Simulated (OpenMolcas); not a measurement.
Single-point calculation, with input and output: CClFGeN (part 1 of 3)

System: CClFGeN, multiplicity 2.
Method: CASSCF/ANO-R1, sfX2C (OpenMolcas 26.06).

The geometry comes from this level: PBE0-D4/def2-TZVP.

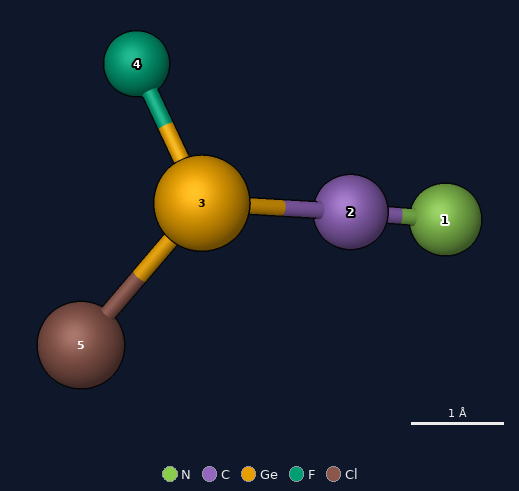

Figure 1. The structure as given in the input (ball-and-stick view, seen at an oblique angle; atoms are numbered from 1 in the order of the input). Sticks mark near contacts. Bond lengths as drawn: Cl–Ge 2.13 Å, C–Ge 1.93 Å, C–N 1.15 Å and F–Ge 1.73 Å.

## Input
```
&gateway
  coord = coord.xyz
  basis = ANO-R0
  group = NoSym

&seward

&rasscf
  fileorb = $CurrDir/step1.RasOrb
  alter = 2
  1 27 35
  1 37 38
  spin = 2
  nactel = 3 0 0
  inactive = 34
  ras2 = 3
  orblisting = Nothing
>>> COPY $Project.RunFile RUNFIL1
>>> COPY $Project.RasOrb INPORB

&gateway
  coord = coord.xyz
  basis = ANO-R1
  group = NoSym
  ricd

&seward
>>> COPY $Project.RunFile RUNFIL2

&expbas

&rasscf
  fileorb = $Project.ExpOrb
  spin = 2
  nactel = 3 0 0
  inactive = 34
  ras2 = 3
  orblisting = Nothing
```

## File coord.xyz
```
5

N      1.169800    -1.332900     1.557000
C      0.647700    -0.755000     0.707300
Ge    -0.063200     0.127200    -0.853400
F     -1.722100    -0.343000    -0.913400
Cl     0.017500     2.230100    -0.539000
```

Machine: 1 thread of AMD EPYC (Zen 3), 128 GiB of memory available, shared host.

Run as:
```bash
export MOLCAS_MEM=1860
pymolcas step2.input > step2.log
```

## Output
```
--- Start Module: gateway ---

                                              &GATEWAY

                       available to each process: 1.9 GB of memory, 1 thread

++    Symmetry information:
      ---------------------

                    Character Table for C1

                             E
                    a        1  x, y, xy, Rz, z, xz, Ry, yz, Rx, I
--

++    Basis set information:
      ----------------------

      Basis set label: N.ANO-R...2S1P.

      Electronic valence basis set:
      ------------------
      Associated Effective Charge   7.000000 au
      Associated Actual Charge      7.000000 au
      Nuclear Model: Finite nucleus - Gaussian distribution
        Gaussian exponent, Xi/bohr**(-2):  6.28656E+08

      Shell  nPrim  nBasis  Cartesian Spherical Contaminant
         s      13       2        X
         p       8       1        X

      Basis set label: C.ANO-R...2S1P.

      Electronic valence basis set:
      ------------------
      Associated Effective Charge   6.000000 au
      Associated Actual Charge      6.000000 au
      Nuclear Model: Finite nucleus - Gaussian distribution
        Gaussian exponent, Xi/bohr**(-2):  6.80775E+08

      Shell  nPrim  nBasis  Cartesian Spherical Contaminant
         s      12       2        X
         p       7       1        X

      Basis set label: GE.ANO-R...4S3P1D.

      Electronic valence basis set:
      ------------------
      Associated Effective Charge  32.000000 au
      Associated Actual Charge     32.000000 au
      Nuclear Model: Finite nucleus - Gaussian distribution
        Gaussian exponent, Xi/bohr**(-2):  2.52356E+08

      Shell  nPrim  nBasis  Cartesian Spherical Contaminant
         s      20       4        X
         p      15       3        X
         d       9       1                 X

      Basis set label: F.ANO-R...2S1P.

      Electronic valence basis set:
      ------------------
      Associated Effective Charge   9.000000 au
      Associated Actual Charge      9.000000 au
      Nuclear Model: Finite nucleus - Gaussian distribution
        Gaussian exponent, Xi/bohr**(-2):  5.35469E+08

      Shell  nPrim  nBasis  Cartesian Spherical Contaminant
         s      13       2        X
         p       8       1        X

      Basis set label: CL.ANO-R...3S2P.

      Electronic valence basis set:
      ------------------
      Associated Effective Charge  17.000000 au
      Associated Actual Charge     17.000000 au
      Nuclear Model: Finite nucleus - Gaussian distribution
        Gaussian exponent, Xi/bohr**(-2):  3.84638E+08

      Shell  nPrim  nBasis  Cartesian Spherical Contaminant
         s      17       3        X
         p      11       2        X
--

++    Molecular structure info:
      -------------------------

                    ************************************************
                    **** Cartesian Coordinates / bohr, angstrom ****
                    ************************************************

     Center  Label                x              y              z                     x              y              z
        1      N1               2.210602      -2.518816       2.942304              1.169800      -1.332900       1.557000
        2      C2               1.223976      -1.426743       1.336603              0.647700      -0.755000       0.707300
        3      GE3             -0.119431       0.240373      -1.612692             -0.063200       0.127200      -0.853400
        4      F4              -3.254297      -0.648176      -1.726076             -1.722100      -0.343000      -0.913400
        5      CL5              0.033070       4.214278      -1.018562              0.017500       2.230100      -0.539000

                    ***************************************
                    *    InterNuclear Distances / bohr    *
                    ***************************************

               1 N1            2 C2            3 GE3           4 F4            5 CL5
    1 N1       0.000000
    2 C2       2.178148        0.000000
    3 GE3      5.812931        3.644497        0.000000
    4 F4       7.426855        5.480976        3.260332        0.000000
    5 CL5      8.109541        6.227855        4.020966        5.911922        0.000000

                    *******************************************
                    *    InterNuclear Distances / angstrom    *
                    *******************************************

               1 N1            2 C2            3 GE3           4 F4            5 CL5
    1 N1       0.000000
    2 C2       1.152626        0.000000
    3 GE3      3.076070        1.928585        0.000000
    4 F4       3.930123        2.900408        1.725293        0.000000
    5 CL5      4.291384        3.295639        2.127804        3.128454        0.000000
--

            Nuclear Potential Energy            409.39181052 au

--- Stop Module: gateway /rc=_RC_ALL_IS_WELL_ ---

--- Start Module: seward ---

                                              &SEWARD

                       available to each process: 1.9 GB of memory, 1 thread

               SEWARD will generate:
                  Multipole Moment integrals up to order  2
                  Kinetic Energy integrals
                  Nuclear Attraction integrals (finite nuclei - Gaussian type)
                  One-Electron Hamiltonian integrals
                  Velocity integrals
                  Relativistic X2C integrals
                  Orbital angular momentum around ( -0.1550   0.6526  -0.8472 )
                  Velocity quadrupole around ( -0.1550   0.6526  -0.8472 )
                  Atomic mean-field integrals
                  Two-Electron Repulsion integrals

                   Integrals are discarded if absolute value <: 1.00E-14
                   Integral cutoff threshold is set to       <: 1.00E-16

            Nuclear Potential Energy            409.39181052 au

      Basis set specifications :
      Symmetry species         a
      Basis functions           42

--- Stop Module: seward /rc=_RC_ALL_IS_WELL_ ---
--- Module seward spent 3 seconds ---

--- Start Module: rasscf ---

                                              &RASSCF

                       available to each process: 1.9 GB of memory, 1 thread

      Header of the ONEINT file:
      --------------------------

      OrdInt status: non-squared

      Cartesian coordinates in angstrom:
      -----------------------------------------------------
      No.  Label        X            Y            Z
      -----------------------------------------------------
       1   N1         1.16980000  -1.33290000   1.55700000
       2   C2         0.64770000  -0.75500000   0.70730000
       3   GE3       -0.06320000   0.12720000  -0.85340000
       4   F4        -1.72210000  -0.34300000  -0.91340000
       5   CL5        0.01750000   2.23010000  -0.53900000
      -----------------------------------------------------
      Nuclear repulsion energy =  409.39181052

++    Wave function specifications:
      -----------------------------

      Number of closed shell electrons          68
      Number of electrons in active shells       3
      Max number of holes in RAS1 space          0
      Max nr of electrons in RAS3 space          0
      Number of inactive orbitals               34
      Number of active orbitals                  3
      Number of secondary orbitals               5
      Spin quantum number                      0.5
      State symmetry                             1
--

++    Orbital specifications:
      -----------------------

      Symmetry species                           1
                                                 a
      Frozen orbitals                            0
      Inactive orbitals                         34
      Active orbitals                            3
      RAS1 orbitals                              0
      RAS2 orbitals                              3
      RAS3 orbitals                              0
      Secondary orbitals                         5
      Deleted orbitals                           0
      Number of basis functions                 42
--

++    CI expansion specifications:
      ----------------------------

      Number of CSFs                             8
      Number of determinants                     9
      Number of root(s) required                 1
      Root chosen for geometry opt.              1
      CI root used                               1

      highest root included in the CI            1
      max. size of the explicit Hamiltonian      8
--

++    Optimization specifications:
      ----------------------------

      RASSCF algorithm: Conventional
      Maximum number of macro iterations       200
      Maximum number of SX iterations          100
      Threshold for RASSCF energy            1.000E-08
      Threshold for max MO rotation          1.000E-01
      Threshold for max BLB element          1.000E-04
      Level shift parameter                  5.000E-01
      Make Quasi-Newton update
--

      The MO-coefficients are taken from the file:
      step1.RasOrb
      Title: RASSCF canonical orbitals for CASPT2

      Total molecular charge    0.00

      Molecular orbitals exchanged:
        In symmetry  1 :  27  35
        In symmetry  1 :  37  38

      ************************************************************************************************************************
      *                                            Wave function control section                                             *
      ************************************************************************************************************************

                                         RASSCF iterations: Energy and convergence statistics
                                         ----------------------------------------------------

          iter iter root      energy       change     param      element    value   shift minimum  type update hh:mm:ss
 Nr of preliminary CI iterations:   1
      Total energies have been shifted. Add                -2000.00 au
        1   1    5    1  -749.67795912    0.00E+00   3.36E-01*  33  37 1 -2.06E-03*  0.25   0.00    SX    NO    0:00:00
        2   1   12    1  -749.68744753   -9.49E-03*  2.43E-01*  37  41 1 -8.42E-03*  0.25   0.00    SX    NO    0:00:00
        3   1    9    1  -749.69601601   -8.57E-03* -7.92E-02   23  37 1  6.54E-03*  0.25   0.00    SX    NO    0:00:00
        4   1    8    1  -749.69859497   -2.58E-03* -3.43E-02   29  39 1 -4.32E-03*  0.25   0.00    SX    NO    0:00:00
        5   1    8    1  -749.69934309   -7.48E-04* -2.43E-02   28  38 1 -2.78E-03*  0.25   1.79    LS   YES    0:00:00
        6   1    8    1  -749.69961229   -2.69E-04* -2.43E-02   33  37 1  2.60E-03*  0.25   1.50    QN   YES    0:00:00
        7   1    7    1  -749.69974381   -1.32E-04* -1.93E-02   33  37 1  1.63E-03*  0.25   1.40    QN   YES    0:00:00
        8   1    7    1  -749.69979861   -5.48E-05* -1.49E-02   28  37 1  1.55E-03*  0.25   1.60    QN   YES    0:00:00
        9   1    7    1  -749.69982717   -2.86E-05*  6.00E-03   28  37 1  1.22E-03*  0.25   1.48    QN   YES    0:00:00
       10   1    7    1  -749.69983706   -9.89E-06* -2.24E-03   28  37 1  6.45E-04*  0.25   1.42    QN   YES    0:00:00
       11   1    6    1  -749.69983967   -2.61E-06* -7.09E-04   33  37 1 -2.24E-04*  0.25   1.29    QN   YES    0:00:00
       12   1    6    1  -749.69984012   -4.50E-07*  3.34E-04   35  41 1 -7.43E-05   0.25   1.26    QN   YES    0:00:00
       13   1    5    1  -749.69984019   -7.44E-08*  1.62E-04   30  37 1 -4.58E-05   0.25   1.28    QN   YES    0:00:00
       14   1    5    1  -749.69984021   -1.66E-08*  1.41E-04   29  37 1 -2.31E-05   0.25   1.32    QN   YES    0:00:00
       15   1    5    1  -749.69984022   -5.97E-09   1.10E-04   29  37 1 -1.31E-05   0.25   1.42    QN   YES    0:00:00
      Convergence after 15 iterations
       16   1    5    1  -749.69984022   -2.78E-09   1.10E-04   30  37 1  8.45E-06   0.25   1.42    QN   YES    0:00:00

      ************************************************************************************************************************
                                                      Wave function printout:
                       occupation of active orbitals, and spin coupling of open shells (u,d: Spin up or down)
      ************************************************************************************************************************

      Note: transformation to natural orbitals
      has been made, which may change the order of the CSFs.

      printout of CI-coefficients larger than  0.05 for root  1
      energy=   -2749.699840
      conf/sym  111     Coeff  Weight
             1  2u0  -0.98748 0.97512
             5  02u   0.07728 0.00597
             7  u02   0.05373 0.00289
             8  0u2  -0.11572 0.01339

      Natural orbitals and occupation numbers for root  1
      sym 1:   1.955896   1.003055   0.041049

      ************************************************************************************************************************
      *                                                    Final results                                                     *
      ************************************************************************************************************************

++    Final optimization conditions:
      ------------------------------

      Average CI energy                           -2749.69984022
      RASSCF energy for state  1                  -2749.69984022
      Super-CI energy                                -0.00000000
      RASSCF energy change                           -0.00000000
      Max change in MO coefficients               1.157E-04
      Max non-diagonal density matrix element     1.101E-04
      Maximum BLB matrix element                  8.455E-06
      (orbital pair  30,  37 in symmetry   1)
      Norm of electronic gradient            2.336E-05
--

      Final state energy(ies):
      ------------------------

::    RASSCF root number  1 Total energy:  -2749.69984022
      Von Neumann Entropy (Root   1) =  0.64585

      Mulliken population analysis for root number:  1
      -----------------------------------------------

++    Molecular charges:
      ------------------

      Mulliken charges per centre
      ---------------------------

                N1      C2      GE3     F4      CL5
      Total    7.0488  6.2995 31.2165  9.2196 17.2157

      N-E     -0.0488 -0.2995  0.7835 -0.2196 -0.2157

      Total electronic charge=   71.000000

      Total            charge=   -0.000000
--

      Expectation values of various properties for root number:  1
      -----------------------------------------------------------

++    Molecular properties:
      ---------------------

      Charge (e):
                      =   -0.0000
      Dipole Moment (debye):
      Origin of the operator (angstrom)=   -0.0820    0.3453   -0.4483
                   X= -5.2878E-01               Y= -1.3697E-01               Z= -2.3710E+00           Total=  2.4331E+00
      Quadrupole Moment (debye*angstrom):
      Origin of the operator (angstrom)=   -0.0820    0.3453   -0.4483
                  XX= -4.6774E+01              XY=  1.1966E+00              XZ= -3.0625E+00              YY= -4.9707E+01
                  YZ=  3.8341E+00              ZZ= -4.8084E+01
      In traceless form (debye*angstrom)
                  XX=  2.1215E+00              XY=  1.7948E+00              XZ= -4.5937E+00              YY= -2.2781E+00
                  YZ=  5.7511E+00              ZZ=  1.5658E-01
--

      Mulliken spin population analysis for root number:  1
      ---------------------------------------------------

++    Molecular charges:
      ------------------

      Mulliken spin population per centre
      ---------------------------

                N1      C2      GE3     F4      CL5
      Total    0.0226  0.0255  0.6849  0.1565  0.1104

      Total electronic spin=    1.000000
--

      LoProp population analysis for root number:  1
      -----------------------------------------------

++    LoProp analysis:
      ----------------

++    Static properties:
      ------------------

      LoProp Charges per center

                   N1       C2       GE3      F4       CL5
      Nuclear      7.0000   6.0000  32.0000   9.0000  17.0000
      Electronic  -6.9817  -6.2938 -31.4201  -9.1620 -17.1424

      Total        0.0183  -0.2938   0.5799  -0.1620  -0.1424
--

      Natural Bond Order analysis for root number:  1
```

The OpenMolcas run behind this (5 atoms in its input) took 25 s of wall time on one thread of AMD EPYC 7R43 (Zen 3). The machine was shared with other jobs.
